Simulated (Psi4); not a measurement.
Field calculation, with input and output: CuNH4 (part 1 of 2)

CuNH4 (Cu(NH3)H), computed with BLYP/aug-cc-pVTZ, RKS, dispersion D3(BJ), DKH2, in an applied electric field (Psi4 1.11).

The geometry comes from this level: GFN2-xTB.

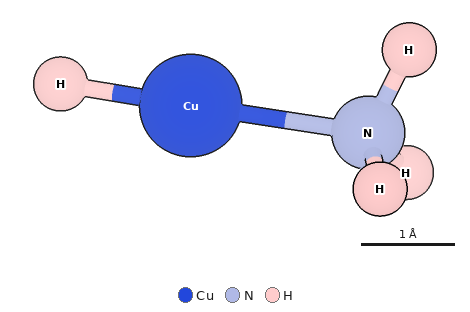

Figure 1. The input geometry (ball-and-stick view, seen at a tilt). Sticks mark near contacts.

Input (job.in):
```
memory 1600 MB

molecule geom {
  Cu
  N 1 R2
  H 2 R3 1 A3
  H 2 R4 3 A4 1 D4
  H 2 R5 3 A5 4 D5
  H 1 R6 4 A6 2 D6

  R2 = 1.969313
  R3 = 1.018021
  A3 = 109.68925
  R4 = 1.018133
  A4 = 109.60388
  D4 = 119.36801
  R5 = 1.018009
  A5 = 109.62651
  D5 = 120.39918
  R6 = 1.445895
  A6 = 156.5754
  D6 = -179.27025
  units angstrom
  symmetry c1
  no_reorient
  no_com
}

set {
  perturb_h true
  perturb_with dipole
  perturb_dipole [-0.005, 0.0, 0.0]
  basis_guess true
  relativistic dkh
  dkh_order 2
}

e_tot, wfn = energy("blyp-d3bj/aug-cc-pVTZ", return_wfn=True)
```

Hardware: 1 thread of Intel Xeon (Granite Rapids), 64 GiB of memory available, shared host.

Launched with:
```bash
psi4 -i job.in -o job.out -n 1
```

Log:
```
Psi4 1.11 release

Relativistic analytic gradients are not implemented yet, re-routing to finite differences.

  //>>>>>>>>>>>>>>>>>>>>>>>>>>>>>>>>>>>//
  //      Guess SCF, pcseg-0 Basis     //
  //<<<<<<<<<<<<<<<<<<<<<<<<<<<<<<<<<<<//

   => Loading Basis Set <=

    Name: PCSEG-0
    Role: ORBITAL
    Keyword: BASIS

         ---------------------------------------------------------
                           SCF Castup computation                     => BLYP-D3(BJ): Empirical Dispersion <=

        s6 =       1.000000
        s8 =       2.699600
        a1 =       0.429800
        a2 =       4.235900

         ---------------------------------------------------------
                                   SCF
                              RKS Reference
                        1 Threads,   1525 MiB Core
         ---------------------------------------------------------

  ==> Geometry <==

    Molecular point group: c1
    Full point group: C1

    Geometry (in Angstrom), charge = 0, multiplicity = 1:

       Center              X                  Y                   Z               Mass
    ------------   -----------------  -----------------  -----------------  -----------------
         CU           0.000226239338    -0.000259363523    -0.408719457393    62.929597720000
         N            0.000226239338    -0.000259363523     1.560593542607    14.003074004430
         H            0.000226239338    -0.958760518712     1.903583763959     1.007825032230
         H           -0.835632183561     0.479843395863     1.888369141131     1.007825032230
         H            0.828672637666     0.484350505746     1.899963788482     1.007825032230
         H           -0.010536751366     0.014365221164    -1.854500433398     1.007825032230

  Running in c1 symmetry.

  Rotational constants: A =      6.03993  B =      0.27928  C =      0.27927 [cm^-1]
  Rotational constants: A = 181072.68067  B =   8372.54703  C =   8372.43179 [MHz]
  Nuclear repulsion =   96.955375482075297

  Charge       = 0
  Multiplicity = 1
  Electrons    = 40
  Nalpha       = 20
  Nbeta        = 20

  ==> Algorithm <==

  SCF Algorithm Type is DF.
  DIIS enabled.
  MOM disabled.
  Fractional occupation disabled.
  Guess Type is SAD.
  Energy threshold   = 1.00e-06
  Density threshold  = 1.00e-06
  Integral threshold = 1.00e-12

  ==> Primary Basis <==

  Basis Set: PCSEG-0
    Blend: PCSEG-0
    Number of shells: 23
    Number of basis functions: 41
    Number of Cartesian functions: 43
    Spherical Harmonics?: true
    Max angular momentum: 2

  ==> DFT Potential <==

   => LibXC <=

    Version 7.1.2

   => Composite Functional: BLYP-D3BJ2B <=

    BLYP GGA Exchange-Correlation Functional

    Deriv               =              1
    GGA                 =           TRUE
    Meta                =          FALSE

    Exchange Hybrid     =          FALSE
    MP2 Hybrid          =          FALSE

   => Exchange Functionals <=

    1.0000     XC_GGA_X_B88

   => Correlation Functionals <=

    1.0000     XC_GGA_C_LYP

   => LibXC Density Thresholds  <==

    XC_GGA_C_LYP:  1.00E-14
    XC_GGA_X_B88:  1.00E-15

   => Molecular Quadrature <=

    Radial Scheme          =       TREUTLER
    Pruning Scheme         =           NONE
    Nuclear Scheme         =       TREUTLER

    Blocking Scheme        =         OCTREE
    BS radius alpha        =              1
    Pruning alpha          =              1
    Radial Points          =             75
    Spherical Points       =            302
    Total Points           =         130679
    Total Blocks           =           1018
    Max Points             =            256
    Max Functions          =             41
    Weights Tolerance      =       1.00E-15

   => Loading Basis Set <=

    Name: (PCSEG-0 AUX)
    Role: JKFIT
    Keyword: DF_BASIS_SCF

   => Loading Basis Set <=

    Name: (PCSEG-0 AUX)
    Role: DECON
    Keyword: BASIS_RELATIVISTIC

  ==> Integral Setup <==

  DFHelper Memory: AOs need 0.007 GiB; user supplied 1.005 GiB.
  SCF_SUBTYPE=INCORE selected. In-core MEM_DF algorithm will be used.
  Using in-core AOs.

  ==> MemDFJK: Density-Fitted J/K Matrices <==

    J tasked:                   Yes
    K tasked:                    No
    wK tasked:                   No
    Memory [MiB]:              1029
    Algorithm:                 Core
    Schwarz Cutoff:           1E-12
    Mask sparsity (%):       0.5949
    Fitting Condition:        1E-10

   => Auxiliary Basis Set <=

  Basis Set: (PCSEG-0 AUX)
    Blend: DEF2-UNIVERSAL-JKFIT
    Number of shells: 107
    Number of basis functions: 413
    Number of Cartesian functions: 550
    Spherical Harmonics?: true
    Max angular momentum: 6

  Cached 100.0% of DFT collocation blocks in 0.112 [GiB].

  Perturbing V by -0.005000 mu(x).
    Computing 2-order Douglas-Kroll-Hess integrals.
    Adding Douglas-Kroll-Hess corrections to the potential integrals.
  Minimum eigenvalue in the overlap matrix is 3.1810420661E-02.
  Reciprocal condition number of the overlap matrix is 7.1180262245E-03.
    Using symmetric orthogonalization.

  ==> Pre-Iterations <==

  SCF Guess: Superposition of Atomic Densities via on-the-fly atomic UHF (no occupation information).

   -------------------------
    Irrep   Nso     Nmo
   -------------------------
     A         41      41
   -------------------------
    Total      41      41
   -------------------------

  ==> Iterations <==

                           Total Energy        Delta E     RMS |[F,P]|

   @DF-RKS iter SAD: -1702.45153458920390   -1.70245e+03   0.00000e+00
   @DF-RKS iter   1: -1702.00555757819893    4.45977e-01   8.05591e-02 DIIS/ADIIS
   @DF-RKS iter   2: -1662.66912149369296    3.93364e+01   2.13213e-01 ADIIS
   @DF-RKS iter   3: -1703.48743954481256   -4.08183e+01   6.75751e-02 DIIS/ADIIS
   @DF-RKS iter   4: -1704.98750646750227   -1.50007e+00   1.38296e-02 DIIS/ADIIS
   @DF-RKS iter   5: -1705.07222427582769   -8.47178e-02   1.00691e-02 DIIS/ADIIS
   @DF-RKS iter   6: -1705.14058666578217   -6.83624e-02   2.55083e-03 DIIS/ADIIS
   @DF-RKS iter   7: -1705.14421767799740   -3.63101e-03   9.37852e-04 DIIS/ADIIS
   @DF-RKS iter   8: -1705.14467989986292   -4.62222e-04   1.30369e-04 DIIS/ADIIS
   @DF-RKS iter   9: -1705.14468781327355   -7.91341e-06   1.99426e-05 DIIS
   @DF-RKS iter  10: -1705.14468812723203   -3.13958e-07   4.38593e-06 DIIS
   @DF-RKS iter  11: -1705.14468813661529   -9.38326e-09   4.38295e-07 DIIS
  Energy and wave function converged.

  ==> Post-Iterations <==

   Electrons on quadrature grid:
      Ntotal   =   40.0000002792 ; deviation = 2.792e-07

    Orbital Energies [Eh]
    ---------------------

    Doubly Occupied:

       1A   -324.443896     2A    -39.168585     3A    -34.109393
       4A    -34.094813     5A    -34.094709     6A    -14.081078
       7A     -4.128805     8A     -2.370682     9A     -2.326352
      10A     -2.326150    11A     -0.846859    12A     -0.489290
      13A     -0.487349    14A     -0.342641    15A     -0.205796
      16A     -0.138844    17A     -0.125016    18A     -0.124902
      19A     -0.108003    20A     -0.107990

    Virtual:

      21A     -0.017779    22A      0.072304    23A      0.080650
      24A      0.090156    25A      0.167263    26A      0.275892
      27A      0.276154    28A      0.515674    29A      0.621198
      30A      0.624293    31A      0.676456    32A      0.783053
      33A      1.047474    34A      1.113392    35A      1.113567
      36A      1.257697    37A      1.649136    38A      1.649209
      39A      1.708891    40A      1.709414    41A      1.985383

    Final Occupation by Irrep:
              A
    DOCC [    20 ]
    NA   [    20 ]
    NB   [    20 ]

  @DF-RKS Final Energy: -1705.14468813661529

   => Energetics <=

    Nuclear Repulsion Energy =             96.9553754820752971
    One-Electron Energy =               -2562.6399912007182138
    Two-Electron Energy =                 836.0359923766033035
    DFT Exchange-Correlation Energy =     -75.4901640937726768
    Empirical Dispersion Energy =          -0.0059007008031613
    VV10 Nonlocal Energy =                  0.0000000000000000
    Total Energy =                      -1705.1446881366152866

Computation Completed

  //>>>>>>>>>>>>>>>>>>>>>>>>>>>>>>>>>>>//
  //             BLYP-D3BJ             //
  //<<<<<<<<<<<<<<<<<<<<<<<<<<<<<<<<<<<//

   => Loading Basis Set <=

    Name: AUG-CC-PVTZ
    Role: ORBITAL
    Keyword: BASIS

   => BLYP-D3(BJ): Empirical Dispersion <=

        s6 =       1.000000
        s8 =       2.699600
        a1 =       0.429800
        a2 =       4.235900

         ---------------------------------------------------------
                                   SCF
                              RKS Reference
                        1 Threads,   1525 MiB Core
         ---------------------------------------------------------

  ==> Geometry <==

    Molecular point group: c1
    Full point group: C1

    Geometry (in Angstrom), charge = 0, multiplicity = 1:

       Center              X                  Y                   Z               Mass
    ------------   -----------------  -----------------  -----------------  -----------------
         CU           0.000226239338    -0.000259363523    -0.408719457393    62.929597720000
         N            0.000226239338    -0.000259363523     1.560593542607    14.003074004430
         H            0.000226239338    -0.958760518712     1.903583763959     1.007825032230
         H           -0.835632183561     0.479843395863     1.888369141131     1.007825032230
         H            0.828672637666     0.484350505746     1.899963788482     1.007825032230
         H           -0.010536751366     0.014365221164    -1.854500433398     1.007825032230

  Running in c1 symmetry.

  Rotational constants: A =      6.03993  B =      0.27928  C =      0.27927 [cm^-1]
  Rotational constants: A = 181072.68067  B =   8372.54703  C =   8372.43179 [MHz]
  Nuclear repulsion =   96.955375482075297

  Charge       = 0
  Multiplicity = 1
  Electrons    = 40
  Nalpha       = 20
  Nbeta        = 20

  ==> Algorithm <==

  SCF Algorithm Type is DF.
  DIIS enabled.
  MOM disabled.
  Fractional occupation disabled.
  Guess Type is SAD.
  Energy threshold   = 1.00e-06
  Density threshold  = 1.00e-06
  Integral threshold = 1.00e-12

  ==> Primary Basis <==

  Basis Set: AUG-CC-PVTZ
    Blend: AUG-CC-PVTZ
    Number of shells: 75
    Number of basis functions: 231
    Number of Cartesian functions: 274
    Spherical Harmonics?: true
    Max angular momentum: 4

  ==> DFT Potential <==

   => LibXC <=

    Version 7.1.2

   => Composite Functional: BLYP-D3BJ2B <=

    BLYP GGA Exchange-Correlation Functional

    Deriv               =              1
    GGA                 =           TRUE
    Meta                =          FALSE
```

Run time: the Psi4 run behind this (6 atoms in its input) took 17 s (wall time) on one thread of Intel Xeon 6975P-C (Granite Rapids). The machine was shared, so the time is rough.
